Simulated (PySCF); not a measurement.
# CH6N2OSi2: the cost of one run

Programs: PySCF 2.14.0, with density-fitted response routines of our own. Each step states its level of theory. These are calculated values for one molecule in the gas phase, unless marked as measured. Atoms count from 0, in the outputs and in this text.

## 1. The starting structure

12 atoms, charge 0, multiplicity 1; geometry from: GFN2-xTB. The atoms were then displaced at random by about 0.01 Å, so the start is not that level's minimum.

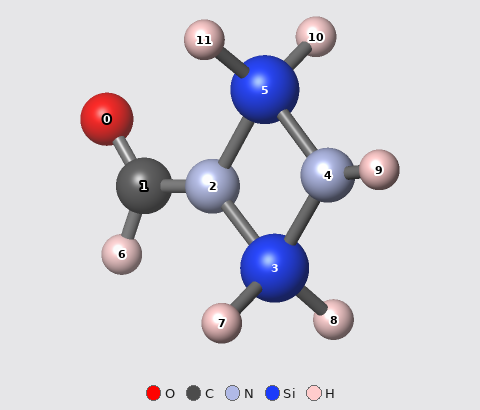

As it starts; oxygen red, carbon dark grey, nitrogen light blue, silicon blue, hydrogen pink, atoms numbered; sticks join atoms by distance.

## 2. Geometry optimisation at PBE0-D3(BJ)/def2-SVP

Job settings and geometry (Å):

```
{"job": {"xc": "PBE0", "basis": "def2-SVP", "d3": "d3bj", "grid": 1, "shake": 0.01, "kind": "geom"}, "charge": 0, "multiplicity": 1}
O      2.590650    -0.090380     1.070690
C      1.655470    -0.756650     0.661440
N      0.486910    -0.285300     0.188810
Si    -0.944130    -0.987570    -0.439150
N     -1.437690     0.672000    -0.586610
Si     0.021600     1.419470     0.047100
H      1.731680    -1.862200     0.650760
H     -0.745760    -1.682280    -1.702300
H     -1.699200    -1.747040     0.596190
H     -2.284020     1.095660    -0.904150
H     -0.146760     2.062750     1.348410
H      0.810960     2.133260    -0.940210
```

On the command line:

```sh
OMP_NUM_THREADS=1 python probes_run.py task.json out
```

The driver reads the jobs from task.json and runs them one after another.

Q: Estimate the wall time and peak memory of this first job on 1 thread of Intel Xeon Platinum 8488C, shared host.

About 55 s, with a peak of 0.52 GiB.
